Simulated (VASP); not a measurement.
# W6Si8HC11: geometry relaxation (part 1 of 8)

The run: geometry relaxation of W6Si8HC11 (slab, 26 atoms in the cell). Method and program: Kohn-Sham DFT of a periodic cell, PBE, VASP PAW PBE potentials, recommended (VASP 6.6.1).

The run did not end well.

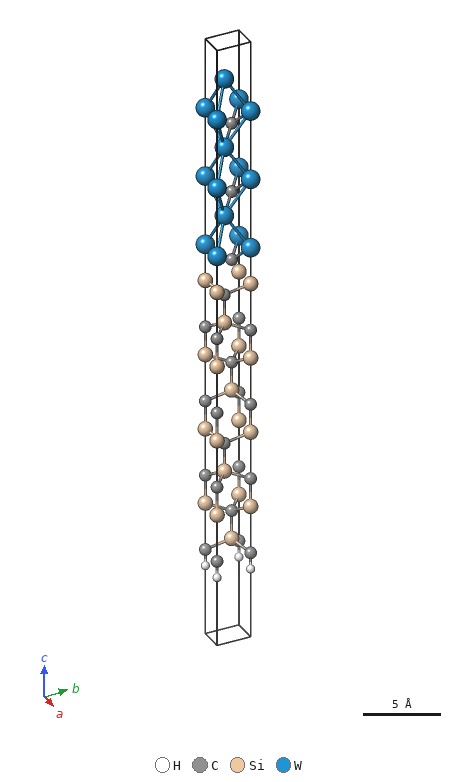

*The starting structure (ball-and-stick view of the cell of the calculation, with the vacuum cut short, seen slightly off an axis).*

### INCAR
```
ALGO = Normal
DIPOL = 0.5 0.5 0.476
EDIFF = 1E-6
EDIFFG = -0.01
ENCUT = 520
GGA = PE
IBRION = 2
IDIPOL = 3
ISIF = 2
ISMEAR = 1
KPAR = 4
LASPH = True
LCHARG = False
LDIPOL = True
LREAL = False
LWAVE = False
NELM = 100
NSW = 60
PREC = Accurate
SIGMA = 0.1
```

### KPOINTS
```
k-points
0
Gamma
  16 16 1
```

### POSCAR
```
Si8HW6C11
1.0
    3.0810000000      0.0000000000      0.0000000000
   -1.5405000000      2.6682242691      0.0000000000
    0.0000000000      0.0000000000     45.4090625000
H C Si W
1 11 8 6
Direct
    0.0000000000      0.0000000000      0.1321322148
    0.0000000000      0.0000000000      0.1563564542
    0.3333333333      0.6666666667      0.2118795119
    0.0000000000      0.0000000000      0.2674025697
    0.6666666667      0.3333333333      0.3229256275
    0.0000000000      0.0000000000      0.3784486852
    0.3333333333      0.6666666667      0.4339717430
    0.0000000000      0.0000000000      0.4894948007
    0.6666666667      0.3333333333      0.5450178585
    0.3333333333      0.6666666667      0.5875272695
    0.3333333333      0.6666666667      0.6892690749
    0.3333333333      0.6666666667      0.7914513210
    0.3333333333      0.6666666667      0.1702372186
    0.0000000000      0.0000000000      0.2257602764
    0.6666666667      0.3333333333      0.2812833341
    0.0000000000      0.0000000000      0.3368063919
    0.3333333333      0.6666666667      0.3923294497
    0.0000000000      0.0000000000      0.4478525074
    0.6666666667      0.3333333333      0.5033755652
    0.0000000000      0.0000000000      0.5588986229
    0.0000000000      0.0000000000      0.6128526106
    0.6666666667      0.3333333333      0.6635032930
    0.0000000000      0.0000000000      0.7150348568
    0.6666666667      0.3333333333      0.7656855391
    0.0000000000      0.0000000000      0.8172171029
    0.6666666667      0.3333333333      0.8678677852
```

Hardware: 4 threads of Intel Xeon (Granite Rapids), 96 GiB of memory available, shared host.

Launch command:
```bash
cat potpaw_PBE.64/H/POTCAR potpaw_PBE.64/C/POTCAR potpaw_PBE.64/Si/POTCAR potpaw_PBE.64/W_sv/POTCAR > POTCAR
mpirun -np 4 vasp_std > vasp.out
```

### OSZICAR
```
N       E                     dE             d eps       ncg     rms          rms(c)
DAV:   1     0.160473023721E+04    0.16047E+04   -0.86478E+04  6344   0.164E+03
DAV:   2    -0.118607966238E+03   -0.17233E+04   -0.16717E+04  6584   0.461E+02
DAV:   3    -0.247505246027E+03   -0.12890E+03   -0.12577E+03  7216   0.119E+02
DAV:   4    -0.253387397263E+03   -0.58822E+01   -0.58140E+01  7376   0.247E+01
DAV:   5    -0.253635094305E+03   -0.24770E+00   -0.24678E+00  7864   0.495E+00    0.656E+01
DAV:   6    -0.151660753388E+04   -0.12630E+04   -0.95527E+03 10200   0.161E+02    0.290E+02
DAV:   7    -0.247595158779E+04   -0.95934E+03   -0.19589E+03  7304   0.114E+02    0.339E+02
DAV:   8    -0.255014051366E+04   -0.74189E+02   -0.23392E+02  7272   0.421E+01    0.317E+02
DAV:   9    -0.209106360057E+04    0.45908E+03   -0.13776E+01  7752   0.111E+01    0.305E+02
DAV:  10    -0.684585027258E+04   -0.47548E+04   -0.14771E+05 11056   0.364E+02    0.209E+02
DAV:  11    -0.729665051536E+04   -0.45080E+03   -0.17844E+04  8752   0.496E+02    0.194E+02
DAV:  12    -0.601494765664E+04    0.12817E+04   -0.47594E+03 11432   0.241E+02    0.174E+02
DAV:  13    -0.104514544814E+05   -0.44365E+04   -0.25098E+03 10312   0.208E+02    0.194E+02
DAV:  14    -0.200842123797E+05   -0.96328E+04   -0.72781E+03 10120   0.292E+02    0.227E+02
DAV:  15    -0.196380927519E+05    0.44612E+03   -0.40299E+03 10808   0.251E+02    0.228E+02
DAV:  16    -0.181744703217E+05    0.14636E+04   -0.96984E+02 11296   0.125E+02    0.230E+02
DAV:  17    -0.194232514220E+05   -0.12488E+04   -0.56734E+02 11280   0.789E+01    0.235E+02
DAV:  18    -0.183745330455E+05    0.10487E+04   -0.31347E+02 11360   0.641E+01    0.233E+02
DAV:  19    -0.146172791156E+05    0.37573E+04   -0.12497E+02 10760   0.654E+01    0.229E+02
DAV:  20    -0.131976553606E+05    0.14196E+04   -0.42537E+01 10304   0.263E+01    0.230E+02
DAV:  21    -0.132308102274E+05   -0.33155E+02   -0.30970E+01 10920   0.217E+01    0.233E+02
DAV:  22    -0.930324402720E+04    0.39276E+04   -0.59716E+01  9984   0.321E+01    0.233E+02
DAV:  23    -0.564312934016E+04    0.36601E+04   -0.12622E+03  9960   0.362E+01    0.226E+02
DAV:  24    -0.550535270280E+04    0.13778E+03   -0.35304E+03 10640   0.870E+01    0.216E+02
DAV:  25    -0.494758871698E+04    0.55776E+03   -0.39198E+03 10032   0.127E+02    0.184E+02
DAV:  26    -0.652528916884E+04   -0.15777E+04   -0.17268E+03 10704   0.139E+02    0.185E+02
DAV:  27    -0.526896968589E+04    0.12563E+04   -0.73266E+02 10248   0.641E+01    0.170E+02
DAV:  28    -0.546428481458E+04   -0.19532E+03   -0.27836E+02 10288   0.477E+01    0.171E+02
DAV:  29    -0.683095901337E+04   -0.13667E+04   -0.52269E+02 10160   0.416E+01    0.187E+02
DAV:  30    -0.726629190770E+04   -0.43533E+03   -0.70088E+02  9928   0.541E+01    0.197E+02
DAV:  31    -0.667740349065E+04    0.58889E+03   -0.71071E+02  9984   0.618E+01    0.198E+02
DAV:  32    -0.244409806798E+04    0.42333E+04   -0.29539E+03 10456   0.613E+01    0.159E+02
DAV:  33    -0.507453964356E+03    0.19366E+04   -0.95071E+03 10024   0.234E+02    0.125E+02
DAV:  34    -0.120193893240E+04   -0.69448E+03   -0.78438E+03  9536   0.225E+02    0.172E+02
DAV:  35    -0.166744668490E+04   -0.46551E+03   -0.43885E+03  9512   0.180E+02    0.193E+02
DAV:  36    -0.185840201657E+04   -0.19096E+03   -0.14052E+03  9584   0.929E+01    0.204E+02
DAV:  37    -0.193137496632E+04   -0.72973E+02   -0.25930E+02  9104   0.387E+01    0.209E+02
DAV:  38    -0.146534633045E+04    0.46603E+03   -0.56411E+01  8840   0.252E+01    0.184E+02
DAV:  39    -0.134897465117E+04    0.11637E+03   -0.19755E+01  7616   0.140E+01    0.182E+02
DAV:  40    -0.118947335861E+04    0.15950E+03   -0.46067E+01  7832   0.125E+01    0.175E+02
DAV:  41    -0.116318094673E+04    0.26292E+02   -0.20148E+01  9184   0.677E+00    0.172E+02
DAV:  42    -0.954786353039E+03    0.20839E+03   -0.27578E+01  7840   0.688E+00    0.156E+02
DAV:  43    -0.758163341540E+03    0.19662E+03   -0.64492E+01  8240   0.205E+01    0.136E+02
DAV:  44    -0.937306598947E+03   -0.17914E+03   -0.88638E+01  8216   0.192E+01    0.147E+02
DAV:  45    -0.345453516394E+03    0.59185E+03   -0.16187E+03  8320   0.474E+01    0.981E+01
DAV:  46    -0.618459648154E+03   -0.27301E+03   -0.19317E+03  8880   0.779E+01    0.763E+01
DAV:  47    -0.572335400326E+03    0.46124E+02   -0.13028E+03  9720   0.712E+01    0.624E+01
DAV:  48    -0.419302487454E+03    0.15303E+03   -0.49476E+03  9352   0.899E+01    0.772E+01
DAV:  49    -0.615926149890E+03   -0.19662E+03   -0.10485E+03  7736   0.627E+01    0.842E+01
DAV:  50    -0.100341036774E+04   -0.38748E+03   -0.47903E+02  7816   0.427E+01    0.116E+02
DAV:  51    -0.198667424278E+04   -0.98326E+03   -0.71235E+03 10128   0.149E+02    0.441E+02
DAV:  52    -0.201182810717E+04   -0.25154E+02   -0.19173E+03  8776   0.114E+02    0.403E+02
DAV:  53    -0.790121678699E+03    0.12217E+04   -0.14650E+04 10384   0.120E+02    0.104E+02
DAV:  54    -0.914925456238E+03   -0.12480E+03   -0.17697E+03  7384   0.100E+02    0.102E+02
DAV:  55    -0.905148855331E+03    0.97766E+01   -0.13716E+02  8048   0.244E+01    0.107E+02
DAV:  56    -0.806981181695E+03    0.98168E+02   -0.48033E+03 10048   0.634E+01    0.231E+02
DAV:  57    -0.178758534063E+04   -0.98060E+03   -0.29436E+03  9048   0.106E+02    0.303E+02
DAV:  58    -0.181794689298E+04   -0.30362E+02   -0.79886E+02  8720   0.596E+01    0.350E+02
DAV:  59    -0.164264200792E+04    0.17530E+03   -0.10791E+02  9080   0.216E+01    0.334E+02
DAV:  60    -0.173807373209E+04   -0.95432E+02   -0.16427E+01  8256   0.927E+00    0.352E+02
DAV:  61    -0.145713599940E+04    0.28094E+03   -0.14492E+01  7736   0.782E+00    0.315E+02
DAV:  62    -0.918056892935E+03    0.53908E+03   -0.20987E+02  7688   0.199E+01    0.206E+02
DAV:  63    -0.885659446727E+03    0.32397E+02   -0.16483E+02  7944   0.187E+01    0.185E+02
DAV:  64    -0.936866439010E+03   -0.51207E+02   -0.53295E+01  8056   0.139E+01    0.191E+02
DAV:  65    -0.964088216353E+03   -0.27222E+02   -0.15247E+01  8048   0.797E+00    0.191E+02
DAV:  66    -0.133355343833E+04   -0.36947E+03   -0.86108E+01  8184   0.195E+01    0.257E+02
DAV:  67    -0.788900706309E+03    0.54465E+03   -0.24891E+02  7896   0.219E+01    0.185E+02
DAV:  68    -0.842718385803E+03   -0.53818E+02   -0.66710E+01  8136   0.162E+01    0.201E+02
DAV:  69    -0.494078749882E+03    0.34864E+03   -0.23641E+02  7656   0.264E+01    0.131E+02
DAV:  70    -0.565911490299E+03   -0.71833E+02   -0.13998E+02  8040   0.182E+01    0.128E+02
DAV:  71    -0.475681710571E+03    0.90230E+02   -0.28496E+03  8968   0.519E+01    0.835E+01
DAV:  72    -0.194532060460E+04   -0.14696E+04   -0.71543E+03  9336   0.109E+02    0.103E+02
DAV:  73    -0.191538028331E+04    0.29940E+02   -0.11391E+03  8576   0.971E+01    0.111E+02
DAV:  74    -0.211286918234E+04   -0.19749E+03   -0.18545E+02  8888   0.473E+01    0.114E+02
DAV:  75    -0.256458078839E+04   -0.45171E+03   -0.22071E+02  9160   0.385E+01    0.116E+02
DAV:  76    -0.534055429340E+04   -0.27760E+04   -0.16367E+03  8816   0.672E+01    0.171E+02
DAV:  77    -0.120542918869E+05   -0.67137E+04   -0.13253E+04  8696   0.108E+02    0.172E+02
DAV:  78    -0.738249302810E+04    0.46718E+04   -0.63520E+02 10136   0.853E+01    0.169E+02
DAV:  79    -0.353170452432E+05   -0.27935E+05   -0.71878E+04  9848   0.905E+01    0.167E+02
DAV:  80    -0.169155508610E+05    0.18401E+05   -0.74898E+04  9920   0.906E+01    0.183E+02
DAV:  81    -0.233230293996E+05   -0.64075E+04   -0.74709E+03  9736   0.119E+02    0.168E+02
DAV:  82    -0.855741355862E+06   -0.83242E+06   -0.13874E+06  9256   0.133E+02    0.166E+02
DAV:  83    -0.660172490414E+04    0.84914E+06   -0.13444E+04  9136   0.143E+02    0.161E+02
DAV:  84    -0.674507470961E+05   -0.60849E+05   -0.60008E+05  9472   0.163E+02    0.148E+02
DAV:  85    -0.851060172363E+06   -0.78361E+06   -0.83473E+06  9760   0.207E+02    0.167E+02
DAV:  86    -0.567187693490E+06    0.28387E+06   -0.44391E+06  9544   0.428E+02    0.173E+02
DAV:  87    -0.595504922582E+07   -0.53879E+07   -0.58949E+07  8976   0.595E+02    0.165E+02
DAV:  88    -0.253263942498E+07    0.34224E+07   -0.23920E+07  9000   0.552E+02    0.147E+02
DAV:  89    -0.240521022348E+07    0.12743E+06   -0.22348E+07  8672   0.632E+02    0.147E+02
DAV:  90    -0.205911288240E+07    0.34610E+06   -0.19267E+07  8568   0.585E+02    0.146E+02
DAV:  91    -0.521800859616E+06    0.15373E+07   -0.50201E+06  8888   0.575E+02    0.160E+02
DAV:  92    -0.475033316941E+06    0.46768E+05   -0.44812E+06  9064   0.604E+02    0.151E+02
DAV:  93    -0.203357885203E+07   -0.15585E+07   -0.19613E+07  8896   0.564E+02    0.150E+02
DAV:  94    -0.139795262486E+07    0.63563E+06   -0.13158E+07  8880   0.558E+02    0.154E+02
DAV:  95    -0.240342487650E+07   -0.10055E+07   -0.22856E+07  8656   0.563E+02    0.172E+02
DAV:  96    -0.147655435821E+07    0.92687E+06   -0.13096E+07  8448   0.624E+02    0.200E+02
DAV:  97    -0.211907115772E+07   -0.64252E+06   -0.17713E+07  8912   0.802E+02    0.227E+02
DAV:  98    -0.174369298805E+07    0.37538E+06   -0.13447E+07  9056   0.846E+02    0.250E+02
DAV:  99    -0.818757161668E+07   -0.64439E+07   -0.73712E+07  9152   0.886E+02    0.288E+02
DAV: 100    -0.376083789718E+07    0.44267E+07   -0.29967E+07  8856   0.103E+03
   1 F= -.37608379E+07 E0= -.37608379E+07  d E =-.376084E+07
       N       E                     dE             d eps       ncg     rms          rms(c)
DAV:   1    -0.160280972507E+05    0.81715E+07   -0.58221E+05  9448   0.776E+03    0.573E+02
DAV:   2    -0.212477618148E+06   -0.19645E+06   -0.78371E+06  8808   0.178E+04    0.161E+03
DAV:   3    -0.172098272211E+06    0.40379E+05   -0.21266E+05  9120   0.106E+04    0.164E+03
DAV:   4    -0.169838234743E+06    0.22600E+04   -0.36680E+04 11512   0.309E+03    0.165E+03
DAV:   5    -0.184608756976E+06   -0.14771E+05   -0.13081E+04 11520   0.173E+03    0.172E+03
DAV:   6    -0.169598445848E+06    0.15010E+05   -0.70348E+03 11504   0.121E+03    0.182E+03
DAV:   7    -0.162140261559E+06    0.74582E+04   -0.79489E+03 11504   0.115E+03    0.210E+03
DAV:   8     0.795833270243E+03    0.16294E+06   -0.99995E+05 11488   0.214E+03    0.143E+03
DAV:   9    -0.149279464476E+06   -0.15008E+06   -0.15812E+06 11416   0.102E+04    0.123E+03
DAV:  10    -0.173844862658E+06   -0.24565E+05   -0.21286E+05  9384   0.888E+03    0.144E+03
DAV:  11    -0.177745201238E+06   -0.39003E+04   -0.52073E+04 11520   0.310E+03    0.158E+03
DAV:  12    -0.151681304303E+06    0.26064E+05   -0.15498E+04 11520   0.165E+03    0.173E+03
DAV:  13    -0.144940595417E+06    0.67407E+04   -0.73057E+03 11520   0.102E+03    0.190E+03
DAV:  14    -0.127082614824E+06    0.17858E+05   -0.44400E+03 11488   0.824E+02    0.208E+03
DAV:  15    -0.154715656353E+06   -0.27633E+05   -0.46019E+03 11512   0.770E+02    0.241E+03
DAV:  16    -0.161185296652E+06   -0.64696E+04   -0.54590E+03 11504   0.947E+02    0.318E+03
DAV:  17    -0.143597875135E+06    0.17587E+05   -0.61436E+03 11520   0.834E+02    0.428E+03
DAV:  18    -0.478963946530E+05    0.95701E+05   -0.29104E+05 11520   0.146E+03    0.217E+03
DAV:  19    -0.598090863018E+05   -0.11913E+05   -0.16049E+05 11256   0.447E+03    0.159E+03
DAV:  20    -0.623427252851E+05   -0.25336E+04   -0.14833E+05 10296   0.324E+03    0.160E+03
DAV:  21    -0.824199143394E+05   -0.20077E+05   -0.14897E+05 10888   0.476E+03    0.221E+03
DAV:  22    -0.784853361609E+05    0.39346E+04   -0.42040E+04  9968   0.264E+03    0.264E+03
DAV:  23    -0.847673926391E+05   -0.62821E+04   -0.72031E+04 11392   0.229E+03    0.313E+03
DAV:  24    -0.951679382508E+05   -0.10401E+05   -0.65879E+04  9872   0.262E+03    0.348E+03
DAV:  25    -0.996480674643E+05   -0.44801E+04   -0.33756E+04 11312   0.193E+03    0.384E+03
DAV:  26    -0.100828976131E+06   -0.11809E+04   -0.19500E+04 11392   0.130E+03    0.418E+03
DAV:  27    -0.100966007508E+06   -0.13703E+03   -0.12473E+04 11520   0.108E+03    0.441E+03
DAV:  28    -0.100484403962E+06    0.48160E+03   -0.75499E+03 11520   0.810E+02    0.460E+03
DAV:  29    -0.100333504029E+06    0.15090E+03   -0.47856E+03 11520   0.658E+02    0.474E+03
DAV:  30    -0.100554859415E+06   -0.22136E+03   -0.32675E+03 11520   0.531E+02    0.486E+03
DAV:  31    -0.928775635903E+05    0.76773E+04   -0.23905E+03 11520   0.441E+02    0.499E+03
DAV:  32    -0.100546591827E+06   -0.76690E+04   -0.16012E+03 11504   0.413E+02    0.505E+03
DAV:  33    -0.113369460546E+06   -0.12823E+05   -0.98117E+02 11512   0.340E+02    0.504E+03
DAV:  34    -0.110372901458E+06    0.29966E+04   -0.61903E+02 11512   0.253E+02    0.508E+03
DAV:  35    -0.987343998071E+05    0.11639E+05   -0.11202E+03 11520   0.284E+02    0.514E+03
DAV:  36    -0.864345299134E+05    0.12300E+05   -0.10253E+03 11520   0.329E+02    0.502E+03
DAV:  37    -0.875145111984E+05   -0.10800E+04   -0.71545E+02 11520   0.261E+02    0.497E+03
DAV:  38    -0.101597456315E+06   -0.14083E+05   -0.55745E+02 11408   0.307E+02    0.533E+03
DAV:  39    -0.976520722548E+05    0.39454E+04   -0.36745E+02 11520   0.180E+02    0.539E+03
DAV:  40    -0.104658051336E+06   -0.70060E+04   -0.37514E+02 11392   0.189E+02    0.548E+03
DAV:  41    -0.993734212585E+05    0.52846E+04   -0.28998E+02 11400   0.177E+02    0.552E+03
DAV:  42    -0.100034697621E+06   -0.66128E+03   -0.25048E+02 11368   0.135E+02    0.559E+03
DAV:  43    -0.946017612698E+05    0.54329E+04   -0.24465E+02 11336   0.162E+02    0.558E+03
DAV:  44    -0.952289614774E+05   -0.62720E+03   -0.24573E+02 11456   0.131E+02    0.568E+03
DAV:  45    -0.950019088021E+05    0.22705E+03   -0.21728E+02 11072   0.141E+02    0.571E+03
DAV:  46    -0.942874656485E+05    0.71444E+03   -0.20466E+02 11464   0.118E+02    0.567E+03
DAV:  47    -0.960094470628E+05   -0.17220E+04   -0.43174E+04 11520   0.277E+02    0.406E+03
DAV:  48    -0.100205418825E+06   -0.41960E+04   -0.41195E+04 10912   0.209E+03    0.378E+03
DAV:  49    -0.105949980266E+06   -0.57446E+04   -0.50935E+04 11160   0.235E+03    0.362E+03
DAV:  50    -0.105888230083E+06    0.61750E+02   -0.70460E+04 10992   0.314E+03    0.389E+03
DAV:  51    -0.114181306030E+06   -0.82931E+04   -0.73342E+04 11016   0.355E+03    0.442E+03
DAV:  52    -0.578797213186E+06   -0.46462E+06   -0.20852E+05 11056   0.109E+04    0.430E+03
DAV:  53    -0.617284232693E+06   -0.38487E+05   -0.18062E+05 11296   0.106E+04    0.441E+03
DAV:  54    -0.616532326041E+06    0.75191E+03   -0.14318E+05 10976   0.918E+03    0.472E+03
DAV:  55    -0.457188326110E+06    0.15934E+06   -0.75509E+04 11520   0.655E+03    0.500E+03
DAV:  56    -0.430006145926E+06    0.27182E+05   -0.12974E+05 11520   0.480E+03    0.560E+03
DAV:  57    -0.525268985536E+06   -0.95263E+05   -0.65527E+04 11520   0.578E+03    0.581E+03
DAV:  58    -0.566145765747E+06   -0.40877E+05   -0.64650E+04 11520   0.485E+03    0.609E+03
DAV:  59    -0.512427793798E+06    0.53718E+05   -0.43690E+04 11160   0.491E+03    0.611E+03
DAV:  60    -0.505158677657E+06    0.72691E+04   -0.22253E+04 11512   0.303E+03    0.607E+03
DAV:  61    -0.518701982635E+06   -0.13543E+05   -0.15109E+04 11520   0.247E+03    0.593E+03
DAV:  62     0.222018470700E+05    0.54090E+06   -0.28509E+04 11288   0.161E+03    0.646E+03
DAV:  63     0.323646025673E+05    0.10163E+05   -0.94342E+03 11176   0.680E+02    0.734E+03
DAV:  64    -0.602861817821E+05   -0.92651E+05   -0.16520E+06 11512   0.878E+02    0.439E+03
DAV:  65    -0.164651371894E+06   -0.10437E+06   -0.61364E+06  6728   0.122E+04    0.289E+03
DAV:  66     0.644245160745E+05    0.22908E+06   -0.14653E+05  9200   0.264E+03    0.311E+03
DAV:  67    -0.375346098472E+06   -0.43977E+06   -0.63429E+06  9896   0.170E+04    0.239E+03
DAV:  68    -0.359419287370E+06    0.15927E+05   -0.21114E+05  9696   0.109E+04    0.279E+03
DAV:  69    -0.213195712500E+06    0.14622E+06   -0.64133E+04 11264   0.349E+03    0.334E+03
DAV:  70    -0.186742212557E+06    0.26453E+05   -0.22539E+04 11520   0.213E+03    0.368E+03
DAV:  71    -0.155387182618E+06    0.31355E+05   -0.96451E+03 11168   0.139E+03    0.399E+03
DAV:  72    -0.142911142051E+06    0.12476E+05   -0.11470E+04 11520   0.113E+03    0.462E+03
DAV:  73    -0.134986621308E+06    0.79245E+04   -0.55174E+03 11520   0.108E+03    0.540E+03
DAV:  74    -0.136872545245E+06   -0.18859E+04   -0.33011E+03 11520   0.697E+02    0.625E+03
DAV:  75    -0.145195853413E+06   -0.83233E+04   -0.19823E+03 11520   0.683E+02    0.690E+03
DAV:  76    -0.862814814187E+05    0.58914E+05   -0.15257E+03 11520   0.370E+02    0.754E+03
DAV:  77    -0.949611072894E+05   -0.86796E+04   -0.10096E+03 11432   0.438E+02    0.799E+03
DAV:  78    -0.802539597278E+05    0.14707E+05   -0.64901E+02 11512   0.258E+02    0.822E+03
DAV:  79    -0.115279112531E+06   -0.35025E+05   -0.55850E+02 11424   0.344E+02    0.853E+03
DAV:  80    -0.130323315843E+06   -0.15044E+05   -0.47825E+02 11520   0.266E+02    0.867E+03
DAV:  81    -0.958357327432E+05    0.34488E+05   -0.26264E+02 11392   0.233E+02    0.866E+03
DAV:  82    -0.590467938643E+05    0.36789E+05   -0.34719E+02 11520   0.126E+02    0.876E+03
DAV:  83    -0.554871526917E+05    0.35596E+04   -0.15720E+02 10392   0.152E+02    0.875E+03
DAV:  84    -0.761628896355E+05   -0.20676E+05   -0.14708E+02 11520   0.116E+02    0.879E+03
DAV:  85    -0.985118323830E+05   -0.22349E+05   -0.14822E+02 11248   0.145E+02    0.898E+03
DAV:  86    -0.979359969153E+05    0.57584E+03   -0.77704E+01 11520   0.119E+02    0.900E+03
DAV:  87    -0.124483146644E+06   -0.26547E+05   -0.21479E+02 11504   0.134E+02    0.903E+03
DAV:  88    -0.168209494926E+06   -0.43726E+05   -0.14868E+02 11504   0.204E+02    0.915E+03
```

Timing: the PBE relaxation behind this (26 atoms in its input) was stopped at its time limit after 2.5 h of wall time on 4 MPI ranks of Intel Xeon 6975P-C (Granite Rapids). The machine was shared, so the time is rough.
